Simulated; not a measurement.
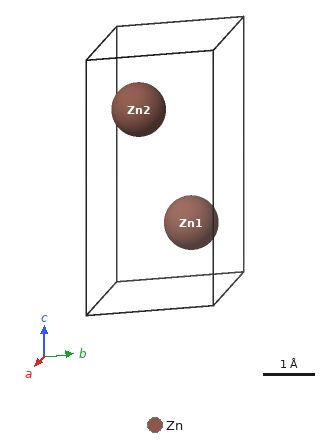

Fig. 1: The input geometry (ball-and-stick view of the cell of the calculation, seen slightly off an axis; atoms are numbered from 1 in the order of the input). Near neighbours in the crystal (not all of them lie inside the picture): Zn has 6 Zn at 2.61 Å.

## Field-gradient calculation, with input and output: Zn

Zn (P6₃/mmc, 2 atoms in the cell), computed with DFT, PBE, all-electron PAW with datasets made for the crystal, scalar-relativistic, no spin polarisation.

It belongs to a series of runs on one base structure; here: z stretched by +2 % at fixed volume, crystal datasets. Figures and captions count atoms from 1; the log counts them from 0 in places.

Input file
```yaml
crystal:
  lattice:
    - [2.6097572764, 0.0, 0.0]
    - [-1.3048786382, 2.2601160991, 0.0]
    - [0.0, 0.0, 5.1969755419]
  atoms:
    - { symbol: Zn, position: [0.3333333333, 0.6666666667, 0.25] }
    - { symbol: Zn, position: [0.6666666667, 0.3333333333, 0.75] }
kpoints:
  mp_grid: { grid: [18, 18, 10] }
scf:
  occupations: { method: fermi_dirac, width: 0.08 }
hamiltonian:
  xc: pbe
  pseudopotentials: { kind: all_electron, datasets: crystal }
output:
  forces: true
  stress: true
  eigenvalues: true
  efg: { contact_densities: true }
```

Hardware: 1 thread of Arm Neoverse V2, 24 GiB of memory available, shared host.

Run as:
```bash
dft run input.yaml --threads 1 --pin off --max-ram 2048MiB --backend cpu --events-out ev --progress --plain --runs-dir out
```

The program's output
```
hamiltonian.pseudopotentials.datasets: crystal makes datasets for this crystal and solves the spheres of its atoms anew in each pass: cutoff 280.0 eV, the density's 1120.0 eV; recipe caa4ac66d350.33, for an error of 0.50 meV an atom under PBE, 1.0 meV for the cell; an energy difference from a run of another recipe may be off by several times the error for the cell, under r2SCAN by more, where some 0.1 meV an atom stays at smaller errors; Zn in spheres of 1.302 Å, 12 of its electrons in bands, 8 on its site; only band paths and densities of states list, in semicore columns, the levels of the semicore shells that are solved separately: 3s of Zn, 3p of Zn
Engine: dft, aarch64-unknown-linux-gnu
Pseudopotentials: kind: all_electron
Pseudopotential: Zn, paw, valence charge 20, recommended cutoff 280 eV (normal), crystal/all_electron/pbe/scalar/gaussian/Zn, Koelling and Harmon's equation, gaussian nucleus
Functional definition: PBE
  parameter kappa = 0.804
  parameter beta = 0.06672455060314922
  exchange = pbe_x(kappa = kappa, mu = beta*pi^2/3)
  correlation = pbe_c(beta = beta)
Crystal: 2 atoms, lattice volume = 30.654 Å³
Basis set: ecut = 280 eV, 327 PW (Γ), exchange–correlation on 30×30×60 points (8 copies of the dense FFT grid, shifted against one another)
Bands: 16, of which v1, the nominal top of the filled ones, is band 12 counted from 1 (11 counted from 0)
Symmetry: 24 space group operations
Space group: P63/mmc (ITA 194), of the structure as read, at distance tolerance 3.1e-5 Å
k-points: 222 of 3240
Non-local potential: Zn, projectors of the file, l = 0: 1, l = 1: 1, l = 2: 2
PAW form: soft (Blöchl's): semilocal exchange-correlation on the pseudo side does not see the compensation charge
PAW one-centre angular grid: Zn, 590 points (default); XC on its mesh's 1905 points in the sphere
Initial density: superposition of atomic densities (neutral atoms: chi_scale 0, normalization atom)
Initial wavefunctions: pseudopotential atomic-orbital guess
Functional: x = pbe(κ = 0.804, μ = 0.2195149727645171), c = pbe(β = 0.06672455060314922)
iter 1 solved again at ethr=2.44e-3 eV; its pass at ethr=1.00e-1 eV (dr2=5.86e-1 eV) is discarded
SCF iter   1: F=—  HF=-97746.175599 eV  |F-HF|=—  |Δ(HF+E_count)|=         —  Δρ=4.24e-2  dr2=5.39e-1  ethr=2.44e-3  ⟨swp⟩=3.1  Hψ=19132  notcnv=0
preconditioner: auto → none  [metal: Δε(μ)=0.089 eV  Ē_g=12.380 eV  σ=0.080 eV  W_gap=0.26  n_scr=4 (ndim 8)  ℏωp=32.9 eV  f_vac=0.000  D(μ)=0.33/eV (n_scr^D=2)  sad-step TF]
SCF iter   2: F=—  HF=-97746.072482 eV  |F-HF|=—  |Δ(HF+E_count)|=   1.03e-1  Δρ=1.78e-2  dr2=9.41e-2  ethr=2.25e-3  ⟨swp⟩=2.9  Hψ=7608  notcnv=0
SCF iter   3: F=—  HF=-97746.057871 eV  |F-HF|=—  |Δ(HF+E_count)|=   1.46e-2  Δρ=1.23e-2  dr2=4.55e-2  ethr=3.92e-4  ⟨swp⟩=2.3  Hψ=6839  notcnv=0  defer=1
iter 4 solved again at ethr=1.57e-6 eV; its pass at ethr=1.90e-4 eV (dr2=3.77e-4 eV) is discarded
SCF iter   4: F=—  HF=-97746.047245 eV  |F-HF|=—  |Δ(HF+E_count)|=   1.06e-2  Δρ=1.80e-3  dr2=3.87e-4  ethr=1.57e-6  ⟨swp⟩=2.1  Hψ=16537  notcnv=0
SCF iter   5: F=—  HF=-97746.048160 eV  |F-HF|=—  |Δ(HF+E_count)|=   9.14e-4  Δρ=1.05e-3  dr2=1.43e-4  ethr=1.57e-6  ⟨swp⟩=3.0  Hψ=6874  notcnv=0
SCF iter   6: F=—  HF=-97746.048586 eV  |F-HF|=—  |Δ(HF+E_count)|=   4.26e-4  Δρ=1.80e-4  dr2=5.76e-6  ethr=5.97e-7  ⟨swp⟩=3.0  Hψ=8698  notcnv=0
SCF iter   7: F=—  HF=-97746.048581 eV  |F-HF|=—  |Δ(HF+E_count)|=   5.12e-6  Δρ=4.53e-5  dr2=3.28e-7  ethr=2.40e-8  ⟨swp⟩=3.0  Hψ=7557  notcnv=0
SCF iter   8: F=-97746.048581 eV  HF=-97746.048581 eV  |F-HF|=3.27e-9  |Δ(HF+E_count)|=   9.35e-8  Δρ=1.29e-6  dr2=4.57e-10  ethr=1.37e-9  ⟨swp⟩=3.0  Hψ=8274  notcnv=0
SCF 1 converged in 8 iterations: F = -97746.048579 eV  dr2 = 4.57e-10
  Residual-converged pass: ⟨swp⟩=3.3  Hψ=7306  notcnv=0  max |occ|·‖R‖ = 5.3e-6 eV (tolerance 5.3e-6 eV)  dr2=4.39e-10  dr2_onsite=3.77e-9  max |Δocc| = 2.6e-9
  greatest PAW one-centre occupation: 0.977 electrons in one spin orbital (limit 2), on the Zn atom at site 0 (counted from 0), in its partial waves of l = 2
```

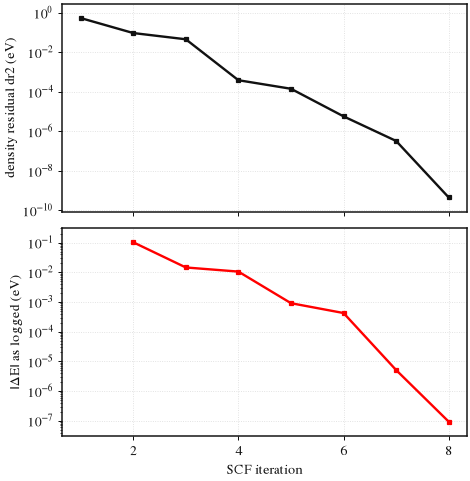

Fig. 2: Convergence of the self-consistent field: density residual dr2 and size of the energy change against the SCF iteration. The residual falls at every step.

```
SCF converged after 8 iterations
Free energy (F): -97746.048579 eV
Harris-Foulkes:  -97746.048579 eV  (|F-HF|=3.27e-9)
Internal energy: -97746.041317 eV  (E = F + TS)
E sigma→0 (E₀):  -97746.044948 eV
Entropy (-TS):   -0.007262 eV (-3.631 meV/atom)
Past the cutoff: the bands carry plane waves up to 1.75 times it, of which those up to 1.5 times it add -0.000300 eV an atom, each by itself; the spheres take 0.000309 eV an atom off the energy for waves past 1.75 times it
By the cutoff:   a pressure is off by up to 0.009 GPa (1.2 times the spheres' own share and the shells' term, over an atom's volume, and 0.004 GPa: a bound that held against runs at twice the plane waves)
Past the cutoffs: a stress includes 0.0029 GPa for waves and charges beyond them, in addition to the slope of what the spheres take
In the spheres:  the bands' charges fall short by 1.7e-6 e at most (sound up to 1e-3), those of shells solved beside the bands by 1.6e-8 e (sound up to 5e-4)
Fermi energy:    13.616594 eV
--- Per-component energies (eV) ---
  E_band       = 161.809604
  E_kinetic    = 138.357279
  E_local      = -5242.392406  (includes V_loc(G=0)·N_el)
  E_nonlocal   = -330.372275
  E_hartree    = 2742.463969
  E_xc         = -62.707291
  E_vxc        = -79.043436  (∫ρ·V_xc dr)
  E_paw        = -103507.286555  (= ΣΔE_a)
  E_vpaw       = -14977.139362  (= ΣTr[D̂ρ^β])
  E_ewald      = -6651.573720
  E_smearing   = -0.007262  (= −TS)
  E_closure    = 15167.469682  (closes the sum)
  Σ components = -97746.048579   (vs F -97746.048579, Δ=0.00e0)
  The terms above E_closure are by the made datasets' own strengths, without shells solved beside the bands.
--- Forces (eV/Å), atoms counted from 1 ---
  atom   1  Zn    -0.00000000     0.00000000     0.00000000
  atom   2  Zn    -0.00000000    -0.00000000     0.00000000
  max |Σ_I F_I| component: 1.85e-17 eV/Å
--- Stress (GPa, compression-positive) ---
        1.861532       0.000000       0.000000
        0.000000       1.861532       0.000000
        0.000000       0.000000      -1.096864
  P = ⅓ Tr σ = 0.8754 GPa (8.754 kbar)
  It holds what live shells' own plane waves past their cutoff add
--- PAW observables at the nuclei: V_zz in 10²¹ V/m², potentials from the cell's mean, atoms counted from 1 ---
  atom   1  Zn V_zz =    +5.890548   η = 0.0000   by run symmetry: allowed
            electrostatic potential = -3946.227653 V   contact ρ = 166690.032632 e/Å³
  atom   2  Zn V_zz =    +5.890548   η = 0.0000   by run symmetry: allowed
            electrostatic potential = -3946.227653 V   contact ρ = 166690.032632 e/Å³
--- Band table (eV; the first three rows and the last of 222) ---
  k-point 0: bands = ["3.3639", "5.0065", "5.7623", "6.0637", "6.0637", "6.0982", "6.0982", "6.5262", "6.5262", "6.6691", "6.6691", "9.8634", "9.9407", "24.9939", "28.8787"]
  k-point 1: bands = ["3.4163", "4.9960", "5.7669", "6.0637", "6.0637", "6.0967", "6.0967", "6.5305", "6.5305", "6.6663", "6.6663", "8.8142", "11.1136", "24.0700", "29.8788"]
  k-point 2: bands = ["3.5702", "4.9588", "5.7841", "6.0642", "6.0642", "6.0925", "6.0925", "6.5427", "6.5427", "6.6579", "6.6579", "7.8648", "12.4389", "22.3603", "31.8034"]
  k-point 221: bands = ["5.8680", "5.8680", "5.9342", "5.9342", "6.0822", "6.0822", "6.2396", "6.2396", "6.6231", "6.6231", "15.0335", "15.0335", "15.7259", "15.7259", "16.2811"]
```

Results in brief

```tsv
quantity	value
outcome	converged
space group (tolerance 0.01 Å)	P6₃/mmc (194)
electrons in bands (core shells apart)	24
free energy	−97746.0486 eV
Fermi energy	13.617 eV
pressure	0.88 GPa
field gradient V_zz (10²¹ V/m²)	Zn 5.89, Zn 5.89
largest force (length of the vector)	under 0.001 eV/Å
wall time	18 s
peak memory	0.59 GiB
```
